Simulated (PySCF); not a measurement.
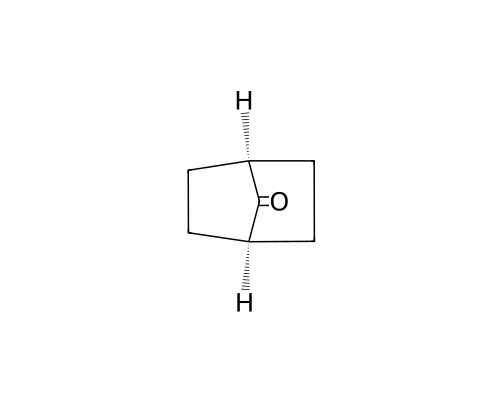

Structural formula above. The geometry was computed by an optimisation with PBE0-D3(BJ)/def2-SVP. No frequency run is at hand to confirm it as a minimum.

Describe the 3D structure.

Formula C7H10O. As SMILES it reads `O=C1[C@H]2CC[C@@H]1CC2`. Independent rings (smallest set): 2 of 5 members. Among its groups: ketone. Coordination: 1 C trigonal planar; 6 C tetrahedral.

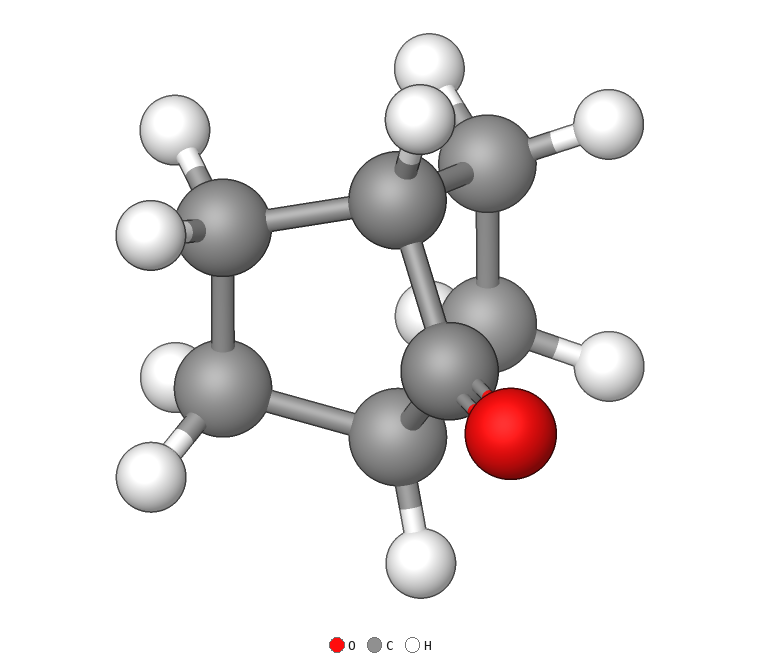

Time and hardware: the PBE0-D3(BJ)/def2-SVP geometry optimisation behind this (18 atoms in its input) took 70 s on one thread of Arm Neoverse N1, with a peak memory of 0.76 GiB. The host was shared with other jobs, which can slow a run.
